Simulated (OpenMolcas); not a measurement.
# PH (SMILES [PH]): a chain of runs

Wanted: the energy (UHF/3-21G), then the energy (CASSCF(4,4)/3-21G), then a single-point energy (CASPT2(4,4)/3-21G), then a single-point energy (SC-NEVPT2(4,4)/3-21G), then a single-point energy (MRCI(4,4)/3-21G) of PH. 

The results are computed with OpenMolcas 26.06.

**1. Starting point**

PH has 2 atoms, charge 0, and is taken as a triplet. As SMILES, `[PH]`. The P1–H2 distance was set to 1.749 Å, away from the relaxed value.

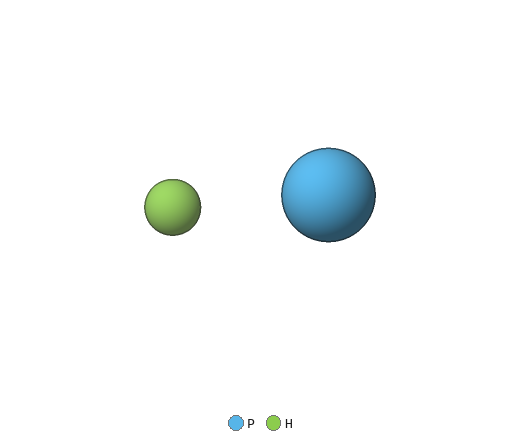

Viewed from a chosen angle; phosphorus blue, hydrogen green.

**2. The energy at UHF/3-21G (run 1)**

File struct.xyz:

```xyz
2

P      0.000000     0.000000    -0.349730
H      0.000000     0.000000     1.399070
```

File step1.inp:

```
* HP Hartree-Fock
>>> EXPORT MOLCAS_PRINT=2
&GATEWAY
BasLib=$CurrDir
Coord=struct.xyz
Basis=3-21G
Group=NoSym
&SEWARD
&SCF
UHF
Spin=3
Scramble=0.25
PrOrbitals=1 1
```

The basis set 3-21G is read from a file made from the Basis Set Exchange's data (not shown).

Launch:

```console
$ export MOLCAS_MEM=1860
$ pymolcas step1.inp > step1.log
```

Standard output, shortened:

```text
--- Start Module: gateway ---
[...]
--- Stop Module: gateway /rc=_RC_ALL_IS_WELL_ ---
--- Start Module: seward ---
[...]
      Basis functions           15
--- Stop Module: seward /rc=_RC_ALL_IS_WELL_ ---
--- Start Module: scf ---
[...]
       Convergence after  16 Iterations
[...]
::    Total SCF energy                               -339.5338362022
[...]
      Total spin, S                                     1.0296801227
[...]
      Total electronic charge=   16.000000
      Total            charge=   -0.000000
[...]
      Dipole Moment (debye):
      Origin of the operator (angstrom)=    0.0000    0.0000   -0.2946
                   X= -7.8776E-06               Y=  4.8139E-06               Z=  2.9980E-01           Total=  2.9980E-01
      Quadrupole Moment (debye*angstrom):
[...]
--- Stop Module: scf /rc=_RC_ALL_IS_WELL_ ---
[...]
```

Run time: 1.6 s. Hardware: 1 thread of Arm Neoverse V2, shared host; peak memory 0.37 GiB.

**3. The energy at CASSCF(4,4)/3-21G (run 2)**

struct.xyz is that of step 2.

File step2.inp:

```
>>> EXPORT MOLCAS_PRINT=2
&GATEWAY
BasLib = $CurrDir
Coord = struct.xyz
Basis = 3-21G
Group = NoSym
&SEWARD
&RASSCF
FileOrb = $CurrDir/step1.UnaOrb
Spin = 3
Nactel = 4 0 0
Inactive = 6
Ras2 = 4
OrbListing = Nothing
OrbAppear = Compact
```

The basis set 3-21G is read from a file made from the Basis Set Exchange's data (not shown).

Launch:

```console
$ export MOLCAS_MEM=1860
$ pymolcas step2.inp > step2.log
```

Standard output, shortened:

```text
--- Start Module: gateway ---
[...]
--- Stop Module: gateway /rc=_RC_ALL_IS_WELL_ ---
--- Start Module: seward ---
[...]
      Basis functions           15
--- Stop Module: seward /rc=_RC_ALL_IS_WELL_ ---
--- Start Module: rasscf ---
[...]
      Number of active orbitals                  4
[...]
      Spin quantum number                      1.0
[...]
      Active orbitals                            4
[...]
      Number of CSFs                            15
[...]
      Number of root(s) required                 1
[...]
      Convergence after 10 iterations
[...]
      printout of CI-coefficients larger than  0.05 for root  1
      energy=    -339.559237
      conf/sym  1111     Coeff  Weight
             1  2uu0  -0.97602 0.95262
             6  uduu   0.07307 0.00534
            10  uuud  -0.05966 0.00356
            15  0uu2   0.19158 0.03670
      Natural orbitals and occupation numbers for root  1
      sym 1:   1.915912   1.000000   1.000000   0.084088
      ************************************************************************************************************************
      *                                                    Final results                                                     *
[...]
::    RASSCF root number  1 Total energy:   -339.55923714
[...]
      Total electronic charge=   16.000000
      Total            charge=   -0.000000
[...]
      Dipole Moment (debye):
      Origin of the operator (angstrom)=    0.0000    0.0000   -0.2946
                   X=  1.6483E-08               Y= -1.0658E-08               Z=  3.2216E-01           Total=  3.2216E-01
      Quadrupole Moment (debye*angstrom):
[...]
--- Stop Module: rasscf /rc=_RC_ALL_IS_WELL_ ---
[...]
```

Run time: 1.6 s. Hardware: 1 thread of Arm Neoverse V2, shared host; peak memory 0.37 GiB.

**4. A single-point energy at CASPT2(4,4)/3-21G (run 3)**

struct.xyz is that of step 3.

File step3.input:

```
&GATEWAY
BASLIB=$CurrDir
COORD=struct.xyz
BASIS=3-21G
GROUP=NoSym
&SEWARD
&RASSCF
FILEORB=$CurrDir/step2.RasOrb
SPIN=3
NACTEL=4 0 0
INACTIVE=6
RAS2=4
ORBLISTING=Nothing
ORBAPPEAR=Compact
&CASPT2
IMAGINARY=0.1
FROZEN=5
```

The basis set 3-21G is read from a file made from the Basis Set Exchange's data (not shown).

Launch:

```console
$ export MOLCAS_MEM=1860
$ pymolcas step3.input > step3.log
```

Standard output, shortened:

```text
--- Start Module: gateway ---
[...]
--- Stop Module: gateway /rc=_RC_ALL_IS_WELL_ ---
[...]
      Basis functions           15
[...]
--- Start Module: rasscf ---
[...]
      Number of active orbitals                  4
[...]
      Spin quantum number                      1.0
[...]
      Active orbitals                            4
[...]
      Number of CSFs                            15
[...]
      Number of root(s) required                 1
[...]
      Convergence after  4 iterations
[...]
      printout of CI-coefficients larger than  0.05 for root  1
      energy=    -339.559237
      conf/sym  1111     Coeff  Weight
             1  2uu0  -0.97602 0.95262
             6  uduu   0.07307 0.00534
            10  uuud  -0.05966 0.00356
            15  0uu2   0.19158 0.03670
      Natural orbitals and occupation numbers for root  1
      sym 1:   1.915912   1.000000   1.000000   0.084088
      ************************************************************************************************************************
      *                                                    Final results                                                     *
[...]
::    RASSCF root number  1 Total energy:   -339.55923714
[...]
      Total electronic charge=   16.000000
      Total            charge=   -0.000000
[...]
      Dipole Moment (debye):
      Origin of the operator (angstrom)=    0.0000    0.0000   -0.2946
                   X=  2.0810E-09               Y= -1.3389E-09               Z=  3.2216E-01           Total=  3.2216E-01
      Quadrupole Moment (debye*angstrom):
[...]
--- Stop Module: rasscf /rc=_RC_ALL_IS_WELL_ ---
--- Start Module: caspt2 ---
[...]
 ###    WARNING: User changed nr of frozen orbitals.                         ###
 ###############################################################################
[...]
      E2 (Variational):          -0.0183666515
      Total energy:            -339.5776037959
[...]
      Reference weight:           0.99084
[...]
::    CASPT2 Root  1     Total energy:   -339.57760380
[...]
--- Stop Module: caspt2 /rc=_RC_ALL_IS_WELL_ ---
[...]
```

It took 1.6 s on 1 thread of Arm Neoverse V2, shared host; peak memory 0.37 GiB.

**5. The energy at SC-NEVPT2(4,4)/3-21G (run 4)**

struct.xyz is that of step 4.

File step4.input:

```
* HP NEVPT2

&GATEWAY
 BASLIB
 $CurrDir
 COORD
 struct.xyz
 BASIS
 3-21G
 GROUP
 NoSym

&SEWARD

&RASSCF
 FILEORB
 $CurrDir/step2.RasOrb
 SPIN
 3
 NACTEL
 4 0 0
 INACTIVE
 6
 RAS2
 4
 ORBLISTING
 Nothing
 ORBAPPEAR
 Compact

&CASPT2
 SC-NEVPT2
 FROZEN
 5
```

The basis set 3-21G is read from a file made from the Basis Set Exchange's data (not shown).

Launch:

```console
$ export MOLCAS_MEM=1860
$ pymolcas step4.input > step4.log
```

Standard output, shortened:

```text
--- Start Module: gateway ---
[...]
--- Stop Module: gateway /rc=_RC_ALL_IS_WELL_ ---
[...]
      Basis functions           15
[...]
--- Start Module: rasscf ---
[...]
      Number of active orbitals                  4
[...]
      Spin quantum number                      1.0
[...]
      Active orbitals                            4
[...]
      Number of CSFs                            15
[...]
      Number of root(s) required                 1
[...]
      Convergence after  4 iterations
[...]
      printout of CI-coefficients larger than  0.05 for root  1
      energy=    -339.559237
      conf/sym  1111     Coeff  Weight
             1  2uu0  -0.97602 0.95262
             6  uduu   0.07307 0.00534
            10  uuud  -0.05966 0.00356
            15  0uu2   0.19158 0.03670
      Natural orbitals and occupation numbers for root  1
      sym 1:   1.915912   1.000000   1.000000   0.084088
      ************************************************************************************************************************
      *                                                    Final results                                                     *
[...]
::    RASSCF root number  1 Total energy:   -339.55923714
[...]
      Total electronic charge=   16.000000
      Total            charge=   -0.000000
[...]
      Dipole Moment (debye):
      Origin of the operator (angstrom)=    0.0000    0.0000   -0.2946
                   X=  2.0810E-09               Y= -1.3389E-09               Z=  3.2216E-01           Total=  3.2216E-01
      Quadrupole Moment (debye*angstrom):
[...]
--- Stop Module: rasscf /rc=_RC_ALL_IS_WELL_ ---
--- Start Module: caspt2 ---
[...]
 ###    WARNING: User changed nr of frozen orbitals.                         ###
 ###############################################################################
[...]
      E2 (Variational):          -0.0174199367
[...]
      E2 (Variational):          -0.0173746790
      Total energy:            -339.5766118234
[...]
      Reference weight:           0.99178
[...]
::    SC-NEVPT2 Root  1     Total energy:   -339.57661182
[...]
--- Stop Module: caspt2 /rc=_RC_ALL_IS_WELL_ ---
[...]
```

Run time: 1.6 s. Hardware: 1 thread of Arm Neoverse V2, shared host; peak memory 0.37 GiB.

**6. The energy at MRCI(4,4)/3-21G (run 5)**

struct.xyz is that of step 5.

File step5.inp:

```
* HP MRCI
&GATEWAY
BasLib = $CurrDir
Coord = struct.xyz
Basis = 3-21G
Group = NoSym
&SEWARD
&RASSCF
FileOrb = $CurrDir/step2.RasOrb
Spin = 3
Nactel = 4 0 0
Inactive = 6
Ras2 = 4
OrbListing = Nothing
OrbAppear = Compact
&MOTRA
LumOrb
Frozen = 5
&GUGA
Electrons = 6
Spin = 3
Inactive = 1
Active = 4
CIAll = 1
&MRCI
SDCI
```

The basis set 3-21G is read from a file made from the Basis Set Exchange's data (not shown).

Launch:

```console
$ export MOLCAS_MEM=1860
$ pymolcas step5.inp > step5.log
```

Standard output, shortened:

```text
--- Start Module: gateway ---
[...]
--- Stop Module: gateway /rc=_RC_ALL_IS_WELL_ ---
[...]
      Basis functions           15
[...]
      Number of active orbitals                  4
[...]
      Spin quantum number                      1.0
[...]
      Active orbitals                            4
[...]
      Number of CSFs                            15
[...]
      Number of root(s) required                 1
[...]
      Convergence after  4 iterations
[...]
      printout of CI-coefficients larger than  0.05 for root  1
      energy=    -339.559237
      conf/sym  1111     Coeff  Weight
             1  2uu0  -0.97602 0.95262
             6  uduu   0.07307 0.00534
            10  uuud  -0.05966 0.00356
            15  0uu2   0.19158 0.03670
      Natural orbitals and occupation numbers for root  1
      sym 1:   1.915912   1.000000   1.000000   0.084088
      ************************************************************************************************************************
      *                                                    Final results                                                     *
[...]
::    RASSCF root number  1 Total energy:   -339.55923714
[...]
      Dipole Moment (debye):
      Origin of the operator (angstrom)=    0.0000    0.0000   -0.2946
                   X=  2.0810E-09               Y= -1.3389E-09               Z=  3.2216E-01           Total=  3.2216E-01
      Quadrupole Moment (debye*angstrom):
[...]
      *** WARNING: Default frozen orbitals is overwritten by user input.
      *** Default values:   5
[...]
--- Start Module: guga ---
[...]
--- Stop Module: guga /rc=_RC_ALL_IS_WELL_ ---
--- Start Module: mrci ---
[...]
       (But an ACPF correction will be computed)
       USE THE DEFAULT ACPF G-VALUE GFAC=  0.33333333333333331
[...]
                      CI ENERGY:  -339.58291333
[...]
                ACPF CORRECTION:    -0.00025143
[...]
      Total electronic charge=   16.000000
      Total            charge=   -0.000000
[...]
     ACPF CORRECTION:     -0.00025143
[...]
  CI State   1     Total energy:   -339.58291333     QDav:     -0.00037916     QACPF:     -0.00025143
[...]
--- Stop Module: mrci /rc=_RC_ALL_IS_WELL_ ---
[...]
```

Wall time 1.7 s (1 thread of Arm Neoverse V2, shared host); peak memory 0.37 GiB.

**7. Results**

| quantity | value |
| --- | --- |
| run 1, UHF/3-21G: total energy | -339.53384 Eh |
| run 1, UHF/3-21G: dipole moment | 0.30 D |
| run 1, UHF/3-21G: HOMO energy (highest over α and β) | -10.69 eV |
| run 1, UHF/3-21G: LUMO energy (lowest over α and β) | 1.31 eV |
| run 1, UHF/3-21G: ⟨S²⟩ | 2.090 |
| run 2, CASSCF(4,4)/3-21G: total energy | -339.55924 Eh |
| run 2, CASSCF(4,4)/3-21G: dipole moment (CASSCF density) | 0.32 D |
| run 3, CASPT2(4,4)/3-21G: total energy | -339.57760 Eh |
| run 3, CASPT2(4,4)/3-21G: dipole moment (CASSCF density) | 0.32 D |
| run 4, SC-NEVPT2(4,4)/3-21G: total energy | -339.57661 Eh |
| run 4, SC-NEVPT2(4,4)/3-21G: dipole moment (CASSCF density) | 0.32 D |
| run 5, MRCI(4,4)/3-21G: total energy | -339.58291 Eh |
| run 5, MRCI(4,4)/3-21G: dipole moment (CASSCF density) | 0.32 D |
